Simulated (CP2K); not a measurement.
**SiHF3 (SMILES F[SiH](F)F): PBE/TZV2P-MOLOPT-PBE-GTH (core potential)**

What is the vertical ionisation energy of SiHF3 at PBE/TZV2P-MOLOPT-PBE-GTH (core potential)? 

The calculation is run with CP2K 2026.2.

### 1 Starting point

SiHF3 has 5 atoms, charge 0, and is taken as a singlet. As SMILES, `F[SiH](F)F`. Geometry: relaxed at PBE0-D4/def2-TZVP.

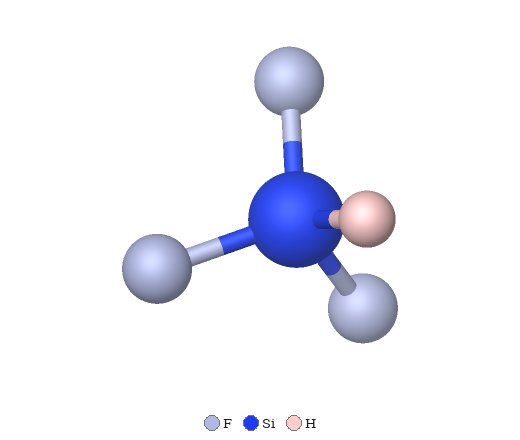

The structure, seen from a chosen angle (fluorine light blue, silicon blue, hydrogen pink).

### 2 The energy at PBE/TZV2P-MOLOPT-PBE-GTH (core potential)

File run.inp:

```
&GLOBAL
  PROJECT run
  RUN_TYPE ENERGY
  PRINT_LEVEL MEDIUM
&END

&FORCE_EVAL
  METHOD Quickstep
  &DFT
    BASIS_SET_FILE_NAME BASIS_MOLOPT_UZH
    POTENTIAL_FILE_NAME POTENTIAL_UZH
    # Quickstep
    &QS
      METHOD GPW
      EPS_DEFAULT 1.0E-10
    &END
    &MGRID
      CUTOFF 400
      REL_CUTOFF 50
      NGRIDS 4
    &END
    &POISSON
      PERIODIC NONE
      POISSON_SOLVER MULTIPOLE
    &END
    # self-consistent field
    &SCF
      SCF_GUESS ATOMIC
      EPS_SCF 1.0E-06
      MAX_SCF 30
      &OT
        MINIMIZER DIIS
        PRECONDITIONER FULL_ALL
      &END
      &OUTER_SCF
        EPS_SCF 1.0E-06
        MAX_SCF 8
      &END
    &END
    # functional
    &XC
      &XC_FUNCTIONAL PBE
      &END
    &END
    &PRINT
      &MOMENTS
        PERIODIC F
        REFERENCE COM
        MAX_MOMENT 1
      &END
      &MO_CUBES
        NLUMO 3
        NHOMO -1
        WRITE_CUBE F
      &END
      &HIRSHFELD OFF
      &END
    &END
  &END
  # structure
  &SUBSYS
    # box in angstrom
    &CELL
      ABC 9.1 9.5 9.3
      PERIODIC NONE
    &END
    &COORD
      F     -0.447100    -0.082200     1.491300
      Si     0.040700     0.001700    -0.001800
      F     -0.597100     1.281400    -0.657200
      F     -0.495900    -1.263300    -0.767200
      H      1.499400     0.062400    -0.065100
    &END
    &TOPOLOGY
      &CENTER_COORDINATES
      &END
    &END
    &KIND F
      BASIS_SET TZV2P-MOLOPT-PBE-GTH-q7
      POTENTIAL GTH-PBE-q7
    &END
    &KIND Si
      BASIS_SET TZV2P-MOLOPT-PBE-GTH-q4
      POTENTIAL GTH-PBE-q4
    &END
    &KIND H
      BASIS_SET TZV2P-MOLOPT-PBE-GTH-q1
      POTENTIAL GTH-PBE-q1
    &END
  &END
&END
```

Run with:

```console
$ OMP_NUM_THREADS=1 cp2k.psmp -i run.inp > run.out 2>&1
```

Output:

```text
CP2K| version string:                                       CP2K version 2026.2
[...]
 GLOBAL| Method name                                                        CP2K
[...]
 GLOBAL| Run type                                                         ENERGY
[...]
 DFT| Spin restricted Kohn-Sham (RKS) calculation                            RKS
 DFT| Multiplicity                                                             1
[...]
 DFT| Charge                                                                   0
[...]
 FUNCTIONAL| PBE:
 QS| Method:                                                                 GPW
[...]
 QS| Density cutoff [a.u.]:                                                200.0
[...]
 QS| Relative density cutoff [a.u.]:                                        25.0
[...]
                             - Atoms:                                          5
[...]
                             - Spherical basis functions:                    130
[...]
 Number of electrons:                                                         26
[...]
     1 OT DIIS     0.15E+00    1.2     0.15047412       -74.4938622338 -7.45E+01
[...]
     4 OT DIIS     0.15E+00    1.2     0.00000046       -77.4439108014 -1.23E-08
  *** SCF run converged in     4 steps ***
[...]
  Overlap energy of the core charge distribution:               0.00000005221689
  Self energy of the core charge distribution:               -204.72453818978877
  Core Hamiltonian energy:                                     57.36341442284744
  Hartree energy:                                              85.60240325812200
  Exchange-correlation energy:                                -15.68519034483447
  Total energy:                                               -77.44391080143691
[...]
                     Mulliken Population Analysis
 #  Atom  Element  Kind  Atomic population                           Net charge
       1     F        1          7.332879                             -0.332879
       2     Si       2          2.937020                              1.062980
       3     F        1          7.332834                             -0.332834
       4     F        1          7.332839                             -0.332839
       5     H        3          1.064428                             -0.064428
 # Total charge                             26.000000                  0.000000
[...]
  Dipole moment [Debye]
    X=  0.1254388E+01 Y=  0.5113060E-01 Z= -0.5414617E-01  Total=      1.2565968
[...]
 WARNING : did not converge in ot_eigensolver
 number of iterations          299  exceeded maximum
 current gradient / target gradient   1.7496760245080498E-005  /    1.0000000000000001E-005
[...]
 HOMO - LUMO gap [eV] :    9.499314
 ENERGY| Total FORCE_EVAL ( QS ) energy [hartree]            -77.443910801436914
[...]
```

It took 44 s on 1 thread of Arm Neoverse V1, shared host; peak memory 0.72 GiB.

### 3 The doublet cation

File run.inp:

```
&FORCE_EVAL
    METHOD QS
    &DFT
        BASIS_SET_FILE_NAME BASIS_MOLOPT_UZH
        POTENTIAL_FILE_NAME POTENTIAL_UZH
        CHARGE 1
        MULTIPLICITY 2
        SPIN_POLARIZED T
        &QS
            METHOD GPW
            EPS_DEFAULT 1.0E-10
        &END QS
        &MGRID
            CUTOFF 400
            REL_CUTOFF 50
            NGRIDS 4
        &END MGRID
        &POISSON
            PERIODIC NONE
            POISSON_SOLVER MULTIPOLE
        &END POISSON
        &SCF
            SCF_GUESS ATOMIC
            EPS_SCF 1.0E-06
            MAX_SCF 50
            &OT
                MINIMIZER CG
                PRECONDITIONER FULL_ALL
            &END OT
            &OUTER_SCF
                EPS_SCF 1.0E-06
                MAX_SCF 10
            &END OUTER_SCF
        &END SCF
        &XC
            &XC_FUNCTIONAL PBE
            &END XC_FUNCTIONAL
        &END XC
        &PRINT
            &MOMENTS
                PERIODIC F
                REFERENCE COM
                MAX_MOMENT 1
            &END MOMENTS
            &MO_CUBES
                NLUMO 3
                NHOMO -1
                WRITE_CUBE F
            &END MO_CUBES
            &HIRSHFELD OFF
            &END HIRSHFELD
        &END PRINT
    &END DFT
    &SUBSYS
        &CELL
            ABC 9.1 9.5 9.3
            PERIODIC NONE
        &END CELL
        &COORD
            UNIT bohr
            F     -0.8448966    -0.1553355     2.8181486
            Si     0.0769119     0.0032125    -0.0034015
            F     -1.1283555     2.4214951    -1.2419280
            F     -0.9371152    -2.3872910    -1.4497979
            H      2.8334554     0.1179189    -0.1230212
        &END COORD
        &TOPOLOGY
            &CENTER_COORDINATES
            &END CENTER_COORDINATES
        &END TOPOLOGY
        &KIND F
            BASIS_SET TZV2P-MOLOPT-PBE-GTH-q7
            POTENTIAL GTH-PBE-q7
        &END KIND
        &KIND Si
            BASIS_SET TZV2P-MOLOPT-PBE-GTH-q4
            POTENTIAL GTH-PBE-q4
        &END KIND
        &KIND H
            BASIS_SET TZV2P-MOLOPT-PBE-GTH-q1
            POTENTIAL GTH-PBE-q1
        &END KIND
    &END SUBSYS
&END FORCE_EVAL

&GLOBAL
    PROJECT_NAME run
    RUN_TYPE ENERGY
    PRINT_LEVEL MEDIUM
&END GLOBAL
```

Run with:

```console
$ OMP_NUM_THREADS=1 cp2k.psmp -i run.inp > run.out 2>&1
```

Output, cut to the lines that bear on the results:

```text
CP2K| version string:                                       CP2K version 2026.2
[...]
 GLOBAL| Method name                                                        CP2K
[...]
 GLOBAL| Run type                                                         ENERGY
[...]
 DFT| Spin unrestricted (spin-polarized) Kohn-Sham calculation               UKS
 DFT| Multiplicity                                                             2
[...]
 DFT| Charge                                                                   1
[...]
 FUNCTIONAL| PBE:
 QS| Method:                                                                 GPW
[...]
 QS| Density cutoff [a.u.]:                                                200.0
[...]
 QS| Relative density cutoff [a.u.]:                                        25.0
[...]
                             - Atoms:                                          5
[...]
                             - Spherical basis functions:                    130
[...]
 Number of electrons:                                                         13
[...]
     1 OT CG       0.15E+00    1.8     0.07949636       -73.6883976439 -7.37E+01
[...]
    13 OT CG       0.60E+00    1.8     0.00000071       -76.9480813311 -2.35E-09
  *** SCF run converged in    13 steps ***
[...]
  Overlap energy of the core charge distribution:               0.00000005221688
  Self energy of the core charge distribution:               -204.72453818978877
  Core Hamiltonian energy:                                     56.83575389442687
  Hartree energy:                                              86.22438501808466
  Exchange-correlation energy:                                -15.28368210606815
  Total energy:                                               -76.94808133112852
[...]
                     Mulliken Population Analysis
 #  Atom  Element  Kind  Atomic population (alpha,beta) Net charge  Spin moment
       1     F        1         3.661944     3.477746    -0.139690     0.184198
       2     Si       2         1.448160     1.346903     1.204937     0.101257
       3     F        1         3.661887     3.477819    -0.139706     0.184068
       4     F        1         3.661881     3.477794    -0.139676     0.184087
[...]
  Dipole moment [Debye]
    X=  0.3700413E+01 Y=  0.1530925E+00 Z= -0.1595721E+00  Total=      3.7070142
[...]
 HOMO - LUMO gap [eV] :    0.245589
 ENERGY| Total FORCE_EVAL ( QS ) energy [hartree]            -76.948081331128520
[...]
```

Run time: 3.1 min. Hardware: 1 thread of Arm Neoverse V1, shared host; peak memory 0.92 GiB.

### 4 Results

At PBE/TZV2P-MOLOPT-PBE-GTH (core potential):

| quantity | value |
| --- | --- |
| singlet SiHF3: total energy | -77.44391 Eh |
| singlet SiHF3: dipole moment | 1.26 D |
| singlet SiHF3: HOMO energy | -9.61 eV |
| singlet SiHF3: LUMO energy | -0.11 eV |
| singlet SiHF3: HOMO–LUMO gap | 9.50 eV |
| doublet cation: total energy | -76.94808 Eh |
| doublet cation: HOMO energy (highest over α and β) | -17.53 eV |
| doublet cation: LUMO energy (lowest over α and β) | -17.29 eV |
| doublet cation: ⟨S²⟩ | 0.754 |
| vertical ionisation energy (to the doublet cation) | 13.492 eV |

What this shows: Removing an electron at fixed nuclei costs 13.49 eV (311 kcal/mol). The negative HOMO energy of the first species, 9.61 eV, lies 3.89 eV below that difference. Mulliken charges (doublet cation) run from -0.14 on F3 to +1.20 on Si2.
